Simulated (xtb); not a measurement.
# Geometry relaxation of C$_{2}$H$_{7}$Al (part 1 of 4)

- system: C$_{2}$H$_{7}$Al, SMILES [H][Al]([H])[CH2]C
- method: GFN1-xTB, ALPB solvent water (xtb 6.7.1)

The geometry comes from this level: GFN2-xTB.

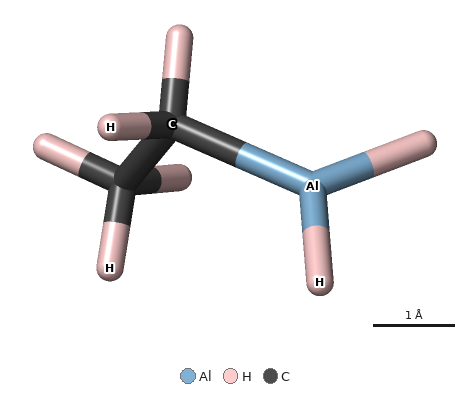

*The input geometry (stick view, seen at a tilt). Sticks mark near contacts.*

Bond lengths as drawn: Al–C 2.00 Å, Al–H 1.55 Å, C–C 1.54 Å and C–H 1.09 to 1.10 Å.

Results in brief:

```csv
quantity,value
outcome,converged
electrons treated,18
total energy,−9.259316 hartree
dispersion energy,−0.002413 hartree
solvation energy,−0.004363 hartree
basis functions,32
HOMO,−11.20 eV
LUMO,−5.60 eV
zero-point energy,0.073204 hartree
dipole moment,1.45 D
"wavenumbers, lowest and highest",96i and 3028 cm⁻¹
hardware,"1 thread of Intel Xeon (Granite Rapids), 64 GiB of memory available, shared host"
peak memory,0.07 GiB
```

The input (struc.xyz):
```
10
AlH2Et
Al     0.75620000     1.40610000     0.58890000
H      2.30471000     1.48514000     0.62319000
H      0.06005000     2.79096000     0.54463000
C     -0.24231000    -0.32471000     0.55944000
C     -0.44316000    -0.90498000    -0.85756000
H     -1.23696000    -0.22057000     1.02504000
H      0.27593000    -1.08937000     1.16339000
H     -0.98262000    -1.85218000    -0.82476000
H     -1.00946000    -0.21277000    -1.48025000
H      0.51761000    -1.07761000    -1.34202000
```

Launch command:
```bash
xtb struc.xyz --gfn1 --ohess --alpb water -P 1 | tee xtb.out
```

What the program printed:
```
* xtb version 6.7.1
   ID    Z sym.   atoms
    1   13 Al     1
    2    1 H      2, 3, 6-10
    3    6 C      4, 5

           -------------------------------------------------
          |                Calculation Setup                |
           -------------------------------------------------

          program call               : xtb struc.xyz --gfn1 --ohess --alpb water -P 1
          coordinate file            : struc.xyz
          omp threads                :                     1

########################################################################
[WARNING] Please study the warnings concerning your input carefully
-1- prog_main_parseArguments: The use of '--gfn1' is discouraged, please use '--gfn 1' next time
########################################################################

           -------------------------------------------------
          |                 G F N 1 - x T B                 |
           -------------------------------------------------

      * Hamiltonian:
        H0-scaling (s, p, d)           1.850000    2.250000    2.000000
        zeta-weighting                 0.000000
      * Dispersion:
        s8                             2.400000
        a1                             0.630000
        a2                             5.000000
        s9                             0.000000
      * Repulsion:
        kExp                           1.500000
        rExp                           1.000000
      * Coulomb:
        alpha                          2.000000
        third order                    atomic
        anisotropic                    false
      * Halogen bond correction:
        rad-scale                      1.300000
        damping                        0.440000

      * Solvation model:               ALPB
        Solvent                        water
        Parameter file                 internal GFN1-xTB/ALPB
        Dielectric constant                8.0200E+01
        Reference state                gsolv [1 M gas/solution]
        Free energy shift                  4.2456E-03 Eh       2.6642E+00 kcal/mol
        Temperature                        2.9815E+02 K
        Density                            1.0000E+00 kg/L
        Solvent mass                       1.8000E+01 g/mol
        Interaction kernel             P16
        Born radius scaling (c1)           1.9452E+00
        Born radii integrator          GBOBC
        Born offset                        0.0000E+00 a0       0.0000E+00 AA
        H-bond correction              true
        Ion screening                  false
        Surface tension                    1.0000E-05 Eh       1.5569E+01 dyn/cm
        Grid points                               230 per atom

          ...................................................
          :                      SETUP                      :
          :.................................................:
          :  # basis functions                  32          :
          :  # atomic orbitals                  31          :
          :  # shells                           21          :
          :  # electrons                        18          :
          :  # halogen bonds                     0          :
          :  max. iterations                   250          :
          :  Hamiltonian                  GFN1-xTB          :
          :  restarted?                      false          :
          :  GBSA solvation                   true          :
          :  PC potential                    false          :
          :  electronic temp.          300.0000000     K    :
          :  accuracy                    1.0000000          :
          :  -> integral cutoff          0.2500000E+02      :
          :  -> integral neglect         0.1000000E-07      :
          :  -> SCF convergence          0.1000000E-05 Eh   :
          :  -> wf. convergence          0.2000000E-04 e    :
          :  Broyden damping             0.4000000          :
          :  net charge                          0          :
          :  unpaired electrons                  0          :
          ...................................................

 iter      E             dE          RMSdq      gap      omega  full diag
   1     -9.3420803 -0.934208E+01  0.686E+00    5.40       0.0  T
   2     -9.3614807 -0.194005E-01  0.423E+00    5.70       1.0  T
   3     -9.3620653 -0.584584E-03  0.578E-01    5.60       1.0  T
   4     -9.3630597 -0.994395E-03  0.147E-01    5.67       1.0  T
   5     -9.3630972 -0.375000E-04  0.535E-03    5.66       5.9  T
   6     -9.3630973 -0.876250E-07  0.134E-03    5.66      23.7  T
   7     -9.3630973 -0.129760E-08  0.322E-04    5.66      98.1  T
   8     -9.3630973 -0.487381E-09  0.330E-05    5.66     957.5  T
   9     -9.3630973  0.320632E-11  0.324E-05    5.66     976.5  T

   *** convergence criteria satisfied after 9 iterations ***

         #    Occupation            Energy/Eh            Energy/eV
      -------------------------------------------------------------
         1        2.0000           -0.6359749             -17.3058
       ...           ...                  ...                  ...
         3        2.0000           -0.5366215             -14.6022
         4        2.0000           -0.5339447             -14.5294
         5        2.0000           -0.5157558             -14.0344
         6        2.0000           -0.4867641             -13.2455
         7        2.0000           -0.4757686             -12.9463
         8        2.0000           -0.4448997             -12.1063
         9        2.0000           -0.4125621             -11.2264 (HOMO)
        10                         -0.2044752              -5.5641 (LUMO)
        11                         -0.1554506              -4.2300
        12                         -0.1164190              -3.1679
        13                         -0.1134837              -3.0880
        14                         -0.1089810              -2.9655
       ...                                ...                  ...
        31                          1.0283069              27.9817
      -------------------------------------------------------------
                  HL-Gap            0.2080869 Eh            5.6623 eV
             Fermi-level           -0.3085187 Eh           -8.3952 eV

 SCC (total)                   0 d,  0 h,  0 min,  0.005 sec
 SCC setup                      ...        0 min,  0.000 sec (  3.941%)
 Dispersion                     ...        0 min,  0.000 sec (  0.422%)
 classical contributions        ...        0 min,  0.000 sec (  0.168%)
 integral evaluation            ...        0 min,  0.001 sec ( 24.531%)
 iterations                     ...        0 min,  0.001 sec ( 24.020%)
 molecular gradient             ...        0 min,  0.002 sec ( 45.644%)
 printout                       ...        0 min,  0.000 sec (  1.171%)

         :::::::::::::::::::::::::::::::::::::::::::::::::::::
         ::                     SUMMARY                     ::
         :::::::::::::::::::::::::::::::::::::::::::::::::::::
         :: total energy              -9.258926667179 Eh    ::
         :: total w/o Gsasa/hb        -9.255002518142 Eh    ::
         :: gradient norm              0.008084199642 Eh/a0 ::
         :: HOMO-LUMO gap              5.662331407665 eV    ::
         ::.................................................::
         :: SCC energy                -9.363097279538 Eh    ::
         :: -> electrostatic           0.006677884423 Eh    ::
         :: -> Gsolv                  -0.004246320123 Eh    ::
         ::    -> Gelec               -0.000322171086 Eh    ::
         ::    -> Gsasa               -0.007462666464 Eh    ::
         ::    -> Ghb                 -0.000707089244 Eh    ::
         ::    -> Gshift               0.004245606671 Eh    ::
         :: repulsion energy           0.106560333065 Eh    ::
         :: dispersion energy         -0.002389720706 Eh    ::
         :: halogen bond corr.         0.000000000000 Eh    ::
         :: add. restraining           0.000000000000 Eh    ::
         :: total charge               0.000000000000 e     ::
         :::::::::::::::::::::::::::::::::::::::::::::::::::::

      -----------------------------------------------------------
     |                   =====================                   |
     |                        A N C O P T                        |
     |                   =====================                   |
     |               Approximate Normal Coordinate               |
     |                Rational Function Optimizer                |
      -----------------------------------------------------------
      -----------------------------------------------------------
     |                   =====================                   |
     |                        A N C O P T                        |
     |                   =====================                   |
     |               Approximate Normal Coordinate               |
     |                Rational Function Optimizer                |
      -----------------------------------------------------------

          ...................................................
          :                      SETUP                      :
          :.................................................:
          :   optimization level            normal          :
          :   max. optcycles                   200          :
          :   ANC micro-cycles                  20          :
          :   degrees of freedom                24          :
          :.................................................:
          :   RF solver                   davidson          :
          :   write xtbopt.log                true          :
          :   linear?                        false          :
          :   energy convergence         0.5000000E-05 Eh   :
          :   grad. convergence          0.1000000E-02 Eh/α :
          :   maxmium RF displ.          1.0000000          :
          :   Hlow (freq-cutoff)         0.1000000E-01      :
          :   Hmax (freq-cutoff)         5.0000000          :
          :   S6 in model hess.         20.0000000          :
          ...................................................

generating ANC from exact Hessian ...
Using Lindh-Hessian (1995)
 Shifting diagonal of input Hessian by    8.8296231410460533E-003
 Lowest  eigenvalues of input Hessian
    0.000000    0.000000    0.000000    0.000000    0.000000    0.000000
    0.010000    0.010459    0.013333    0.017893    0.018694    0.021494
    0.038020    0.046264    0.050243    0.070275    0.081480    0.088522
 Highest eigenvalues
    0.532063    0.835002    0.978849    1.109804    1.119813    1.132380

........................................................................
.............................. CYCLE    1 ..............................
........................................................................

 iter      E             dE          RMSdq      gap      omega  full diag
   1     -9.3630973 -0.936310E+01  0.235E-06    5.66       0.0  T
   2     -9.3630973 -0.888178E-14  0.108E-06    5.66   29189.9  T
   3     -9.3630973  0.888178E-14  0.241E-07    5.66  100000.0  T
     SCC iter.                  ...        0 min,  0.000 sec
     gradient                   ...        0 min,  0.002 sec
 * total energy  :    -9.2589267 Eh     change       -0.4243716E-11 Eh
   gradient norm :     0.0080829 Eh/α   predicted     0.0000000E+00 (-100.00%)
   displ. norm   :     0.1526795 α      lambda       -0.5811155E-03
   maximum displ.:     0.0997099 α      in ANC's #6, #2, #4, ...

........................................................................
.............................. CYCLE    2 ..............................
........................................................................

 iter      E             dE          RMSdq      gap      omega  full diag
   1     -9.3619505 -0.936195E+01  0.326E-02    5.56       0.0  T
   2     -9.3619550 -0.449173E-05  0.110E-02    5.55       2.9  T
   3     -9.3619551 -0.701366E-07  0.489E-03    5.55       6.5  T
   4     -9.3619551 -0.199743E-08  0.109E-03    5.55      29.0  T
   5     -9.3619551 -0.786216E-09  0.156E-04    5.55     202.3  T
   6     -9.3619551 -0.362537E-10  0.176E-05    5.55    1799.6  T
     SCC iter.                  ...        0 min,  0.001 sec
     gradient                   ...        0 min,  0.002 sec
 * total energy  :    -9.2591497 Eh     change       -0.2230553E-03 Eh
   gradient norm :     0.0042279 Eh/α   predicted    -0.2973299E-03 (  33.30%)
   displ. norm   :     0.0716138 α      lambda       -0.1828273E-03
   maximum displ.:     0.0507998 α      in ANC's #6, #4, #9, ...

........................................................................
.............................. CYCLE    3 ..............................
........................................................................

 iter      E             dE          RMSdq      gap      omega  full diag
   1     -9.3616301 -0.936163E+01  0.835E-03    5.61       0.0  T
   2     -9.3616308 -0.687328E-06  0.408E-03    5.61       7.8  T
   3     -9.3616308 -0.121589E-07  0.208E-03    5.61      15.2  T
   4     -9.3616308 -0.319711E-08  0.298E-04    5.61     106.1  T
   5     -9.3616308 -0.340155E-10  0.796E-05    5.61     397.1  T
   6     -9.3616308 -0.575007E-11  0.190E-06    5.61   16615.4  T
     SCC iter.                  ...        0 min,  0.001 sec
     gradient                   ...        0 min,  0.002 sec
 * total energy  :    -9.2591868 Eh     change       -0.3710884E-04 Eh
   gradient norm :     0.0027158 Eh/α   predicted    -0.9188137E-04 ( 147.60%)
   displ. norm   :     0.0647113 α      lambda       -0.1073885E-03
   maximum displ.:     0.0470168 α      in ANC's #2, #4, #6, ...

........................................................................
.............................. CYCLE    4 ..............................
........................................................................
```

Time and hardware: the xtb run behind this (10 atoms in its input) took 0.32 s (wall time) on one thread of Intel Xeon 6975P-C (Granite Rapids). The machine was shared with other jobs, which can slow a run.
